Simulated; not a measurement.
**Ge₇Au: single-point calculation**

Ge₇Au (P-43m, 8 atoms in the cell), computed with DFT, PBE, dispersion d3bjatm, plane waves, PAW, no spin polarisation.

The structure was made by a generator, so it may or may not be a known phase. Figures and captions count atoms from 1; the log counts them from 0 in places.

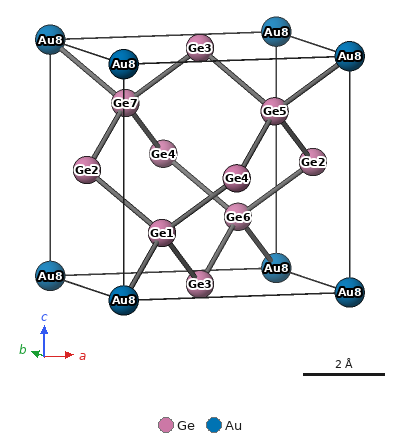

**Figure 1.** The structure (ball-and-stick view of the cell of the calculation, seen slightly off an axis; atoms are numbered from 1 in the order of the input). Near neighbours in the crystal (not all of them lie inside the picture): Ge has 1 Au at 2.57 Å and 3 Ge at 2.56 Å; Ge has 4 Ge at 2.56 Å; Au has 4 Ge at 2.57 Å.

Input file
```yaml
crystal:
  lattice:
    - [5.9116647755, 0.0, 0.0]
    - [0.0, 5.9116647755, 0.0]
    - [0.0, 0.0, 5.9116647755]
  atoms:
    - { symbol: Ge, position: [0.2507849899, 0.2507849899, 0.2507849899] }
    - { symbol: Ge, position: [0.0, 0.5, 0.5] }
    - { symbol: Ge, position: [0.5, 0.5, 0.0] }
    - { symbol: Ge, position: [0.5, 0.0, 0.5] }
    - { symbol: Ge, position: [0.7492150101, 0.2507849899, 0.7492150101] }
    - { symbol: Ge, position: [0.7492150101, 0.7492150101, 0.2507849899] }
    - { symbol: Ge, position: [0.2507849899, 0.7492150101, 0.7492150101] }
    - { symbol: Au, position: [0.0, 0.0, 0.0] }
kpoints:
  mp_grid: { grid: [8, 8, 8] }
hamiltonian:
  xc: pbe
  dispersion: d3bjatm
scf:
  occupations: { method: gaussian, width: 0.1 }
output:
  forces: true
  eigenvalues: true
  stress: true
accuracy: high
```

Launch command:
```bash
dft run input.yaml --threads 4 --pin off --max-ram 8192MiB --backend cpu --events-out ev --progress --plain --runs-dir out
```

Output
```
Engine: dft, aarch64-unknown-linux-gnu
Pseudopotentials: kind: paw
Pseudopotential: Ge, paw, valence charge 14, recommended cutoff 420 eV (normal), Ge.paw
Pseudopotential: Au, paw, valence charge 19, recommended cutoff 420 eV (normal), Au.paw
Functional definition: PBE
  parameter kappa = 0.804
  parameter beta = 0.06672455060314922
  exchange = pbe_x(kappa = kappa, mu = beta*pi^2/3)
  correlation = pbe_c(beta = beta)
Crystal: 8 atoms, lattice volume = 206.600 Å³
Basis set: ecut = 420 eV, 3959 PW (Γ), exchange–correlation on 90×90×90 points (8 copies of the dense FFT grid, shifted against one another)
Bands: 71, of which v1, the nominal top of the filled ones, is band 59 counted from 1 (58 counted from 0)
Symmetry: 24 space group operations
Space group: P-43m (ITA 215), of the structure as read, at distance tolerance 5.9e-5 Å
k-points: 35 of 512 (time reversal used)
Non-local potential: Ge, projectors of the file, l = 0: 2, l = 1: 2, l = 2: 3, l = 3: 1
Non-local potential: Au, projectors of the file, l = 0: 3, l = 1: 2, l = 2: 2, l = 3: 1
PAW form: soft (Blöchl's): semilocal exchange-correlation on the pseudo side does not see the compensation charge
PAW one-centre angular grid: Ge, 590 points (default); XC on 64 Gauss nodes
PAW one-centre angular grid: Au, 590 points (default); XC on 64 Gauss nodes
Initial density: superposition of atomic densities (neutral atoms: chi_scale 0, normalization atom), corrected by the library's trained network
Initial wavefunctions: pseudopotential atomic-orbital guess
Functional: x = pbe(κ = 0.804, μ = 0.2195149727645171), c = pbe(β = 0.06672455060314922)
SCF iter   1: F=—  HF=-43215.649130 eV  |F-HF|=—  |Δ(HF+E_count)|=         —  Δρ=2.84e-3  dr2=2.21e-2  ethr=1.77e-3  ⟨swp⟩=6.2  Hψ=8344  notcnv=0  defer=9
preconditioner: auto → LDOS  [metal: Δε(μ)=0.033 eV  Ē_g=20.839 eV  σ=0.100 eV  W_gap=0.18  n_scr=56 (ndim 8)  ℏωp=27.0 eV  f_vac=0.100  D(μ)=1.89/eV (n_scr^D=6)  β→1.0]
SCF iter   2: F=—  HF=-43215.650698 eV  |F-HF|=—  |Δ(HF+E_count)|=   1.57e-3  Δρ=1.34e-3  dr2=7.82e-3  ethr=1.89e-5  ⟨swp⟩=2.2  Hψ=4679  notcnv=0  defer=69
SCF iter   3: F=—  HF=-43215.648383 eV  |F-HF|=—  |Δ(HF+E_count)|=   2.31e-3  Δρ=3.09e-4  dr2=2.61e-4  ethr=6.69e-6  ⟨swp⟩=2.0  Hψ=3948  notcnv=0  defer=69
SCF iter   4: F=—  HF=-43215.648359 eV  |F-HF|=—  |Δ(HF+E_count)|=   2.43e-5  Δρ=1.05e-4  dr2=2.70e-5  ethr=2.23e-7  ⟨swp⟩=2.0  Hψ=4311  notcnv=0  defer=69
SCF iter   5: F=—  HF=-43215.648339 eV  |F-HF|=—  |Δ(HF+E_count)|=   2.00e-5  Δρ=2.21e-5  dr2=9.74e-7  ethr=2.31e-8  ⟨swp⟩=2.0  Hψ=4304  notcnv=0  defer=69
iter 6 met the thresholds in force, and the SCF goes on for the forces or the stress (scf.convergence.dr2_threshold)
SCF iter   6: F=-43215.648339 eV  HF=-43215.648339 eV  |F-HF|=5.49e-9  |Δ(HF+E_count)|=   5.60e-7  Δρ=5.74e-6  dr2=7.32e-8  ethr=8.55e-11  ⟨swp⟩=9.3  Hψ=10381  notcnv=0
SCF iter   7: F=—  HF=-43215.648339 eV  |F-HF|=—  |Δ(HF+E_count)|=   3.71e-8  Δρ=2.19e-6  dr2=9.96e-9  ethr=6.26e-11  ⟨swp⟩=2.0  Hψ=4342  notcnv=0
SCF iter   8: F=—  HF=-43215.648339 eV  |F-HF|=—  |Δ(HF+E_count)|=  1.31e-10  Δρ=4.47e-7  dr2=3.38e-10  ethr=8.52e-12  ⟨swp⟩=2.0  Hψ=4199  notcnv=0
SCF iter   9: F=-43215.648339 eV  HF=-43215.648339 eV  |F-HF|=1.46e-11  |Δ(HF+E_count)|=  2.62e-10  Δρ=9.36e-8  dr2=1.29e-11  ethr=1.00e-12  ⟨swp⟩=4.3  Hψ=7450  notcnv=0
SCF 1 converged in 9 iterations: F = -43215.648339 eV  dr2 = 1.29e-11
  greatest PAW one-centre occupation: 1.000 electrons in one spin orbital (limit 2), on the Au atom at site 7 (counted from 0), in its partial waves of l = 0
```

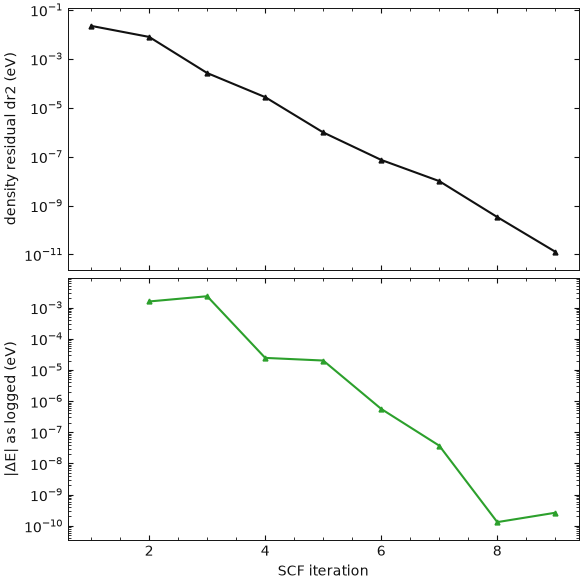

**Figure 2.** Convergence of the self-consistent field: density residual dr2 and size of the energy change against the SCF iteration. The residual falls at every step.

```
SCF converged after 9 iterations
Free energy (F): -43215.648339 eV
Harris-Foulkes:  -43215.648339 eV  (|F-HF|=1.46e-11)
Internal energy: -43215.638839 eV  (E = F + TS)
E sigma→0 (E₀):  -43215.643589 eV
Entropy (-TS):   -0.009501 eV (-1.188 meV/atom)
Fermi energy:    7.448650 eV
--- Per-component energies (eV) ---
  E_band       = -1591.637233
  E_kinetic    = 1371.576116
  E_local      = -20686.940093  (includes V_loc(G=0)·N_el)
  E_nonlocal   = 2991.603903
  E_hartree    = 8993.176241
  E_xc         = -751.525893
  E_vxc        = -719.672983  (∫ρ·V_xc dr)
  E_paw        = -23835.829728  (= ΣΔE_a)
  E_vpaw       = -2534.560971  (= ΣTr[D̂ρ^β])
  E_aug_tail   = 0.003913  (compensation charges beyond the density's cutoff)
  E_ewald      = -11295.554164
  E_disp       = -2.149133  (pairwise vdW)
  E_smearing   = -0.009501  (= −TS)
  E_closure    = 0.000000  (closes the sum)
  Σ components = -43215.648339   (vs F -43215.648339, Δ=0.00e0)
--- Forces (eV/Å), atoms counted from 1 ---
  atom   1  Ge    -0.02144622    -0.02144622    -0.02144622
  atom   2  Ge    -0.00000000     0.00000000    -0.00000000
  atom   3  Ge    -0.00000000     0.00000000    -0.00000000
  atom   4  Ge    -0.00000000     0.00000000     0.00000000
  atom   5  Ge     0.02144622    -0.02144622     0.02144622
  atom   6  Ge     0.02144622     0.02144622    -0.02144622
  atom   7  Ge    -0.02144622     0.02144622     0.02144622
  atom   8  Au     0.00000000     0.00000000    -0.00000000
  max |Σ_I F_I| component: 5.08e-16 eV/Å
--- Stress (GPa, compression-positive) ---
       -4.202245      -0.000000      -0.000000
        0.000000      -4.202245       0.000000
       -0.000000       0.000000      -4.202245
  P = ⅓ Tr σ = -4.2022 GPa (-42.022 kbar)
--- Band table (eV; the first three rows and the last of 35) ---
  k-point 0: bands = ["-98.4818", "-49.9023", "-49.9023", "-49.9023", "-17.1645", "-17.1645", "-17.1645", "-17.1562", "-17.1562", "-17.1562", "-17.1296", "-17.1296", "-17.1296", "-17.1200", "-17.1125", "-17.1125", "-17.0976", "-17.0976", "-17.0767", "-17.0767", "-17.0767", "-17.0638", "-17.0638", "-17.0638", "-17.0186", "-16.9907", "-16.9907", "-16.9761", "-16.9761", "-16.9761", "-16.9731", "-16.9587", "-16.9587", "-16.9465", "-16.9465", "-16.9465", "-16.9157", "-16.9157", "-16.9157", "-4.0511", "-0.9352", "-0.9352", "-0.9352", "-0.9075", "-0.9075", "1.9015", "2.8216", "2.8216", "2.8216", "3.0517", "3.0517", "4.9203", "4.9203", "4.9203", "5.7358", "5.7358", "5.7358", "7.2132", "8.8854", "8.8854", "8.8854", "8.9458", "8.9458", "8.9458", "9.1933", "9.1933", "10.2465", "11.0445", "11.0445", "11.0445", "14.1597"]
  k-point 1: bands = ["-98.4818", "-49.9023", "-49.9023", "-49.9023", "-17.1654", "-17.1651", "-17.1651", "-17.1579", "-17.1563", "-17.1563", "-17.1323", "-17.1288", "-17.1288", "-17.1182", "-17.1105", "-17.1105", "-17.0971", "-17.0950", "-17.0760", "-17.0760", "-17.0758", "-17.0659", "-17.0638", "-17.0638", "-17.0171", "-16.9973", "-16.9913", "-16.9778", "-16.9778", "-16.9772", "-16.9692", "-16.9607", "-16.9598", "-16.9452", "-16.9452", "-16.9435", "-16.9159", "-16.9159", "-16.9150", "-3.9983", "-1.5455", "-0.9315", "-0.9315", "-0.8959", "-0.3105", "1.8997", "2.8314", "2.8314", "2.8977", "2.9989", "3.0685", "4.9019", "4.9019", "4.9109", "5.4882", "5.6833", "5.6833", "7.0829", "8.5946", "8.5946", "8.8938", "8.9112", "9.2315", "9.2315", "9.3868", "9.3997", "10.6753", "10.9145", "11.3970", "11.3970", "14.4870"]
  k-point 2: bands = ["-98.4818", "-49.9023", "-49.9023", "-49.9023", "-17.1675", "-17.1667", "-17.1667", "-17.1613", "-17.1565", "-17.1565", "-17.1373", "-17.1272", "-17.1272", "-17.1167", "-17.1056", "-17.1035", "-17.0955", "-17.0905", "-17.0741", "-17.0741", "-17.0731", "-17.0712", "-17.0640", "-17.0640", "-17.0132", "-17.0076", "-16.9931", "-16.9839", "-16.9817", "-16.9817", "-16.9665", "-16.9623", "-16.9581", "-16.9424", "-16.9424", "-16.9392", "-16.9165", "-16.9165", "-16.9136", "-3.8425", "-2.1360", "-0.9226", "-0.9226", "-0.8673", "0.2274", "1.8828", "2.8594", "2.8594", "2.8749", "3.0168", "3.2198", "4.7822", "4.7822", "4.8918", "5.0439", "5.6991", "5.6991", "6.5274", "8.0350", "8.0350", "8.8699", "9.3354", "9.6862", "9.9591", "9.9591", "9.9711", "10.7445", "11.5207", "12.1481", "12.1481", "14.6236"]
  k-point 34: bands = ["-98.4818", "-49.9023", "-49.9023", "-49.9023", "-17.1600", "-17.1600", "-17.1593", "-17.1593", "-17.1593", "-17.1455", "-17.1419", "-17.1419", "-17.1419", "-17.0977", "-17.0977", "-17.0977", "-17.0926", "-17.0926", "-17.0926", "-17.0835", "-17.0835", "-17.0835", "-17.0723", "-17.0723", "-16.9920", "-16.9920", "-16.9920", "-16.9848", "-16.9714", "-16.9714", "-16.9714", "-16.9492", "-16.9492", "-16.9492", "-16.9384", "-16.9384", "-16.9277", "-16.9277", "-16.9277", "-2.5507", "-2.5507", "-2.5507", "-1.3885", "0.6088", "0.6088", "0.6088", "2.4085", "2.8049", "2.8049", "2.8049", "3.0134", "3.0134", "6.3398", "6.3398", "6.3398", "6.4544", "6.4544", "7.7655", "7.7655", "7.7655", "8.3723", "8.3723", "8.3723", "10.0255", "11.2368", "11.2368", "11.2368", "12.1390", "12.1390", "12.6342", "12.6342"]
```

Summary

```tsv
quantity	value
outcome	converged
space group (tolerance 0.01 Å)	P-43m (215)
electrons treated	117
free energy	−43215.6483 eV
Fermi energy	7.449 eV
gap on the k-point mesh	none (metallic)
pressure	−4.20 GPa
largest force (length of the vector)	0.037 eV/Å
hardware	4 threads of Arm Neoverse V2, 24 GiB of memory available, shared host
wall time	11 s (CPU time 45 s)
peak memory	0.8 GiB
```

Remarks

Settings chosen away from the usual ones: accuracy set to high; hamiltonian.dispersion set to d3bjatm; basis.ecutwfc removed. These settings are looser than, or depart from, a standard set-up, so the numbers are not reference values for this system. Spin–orbit coupling is left out, which matters for Au.
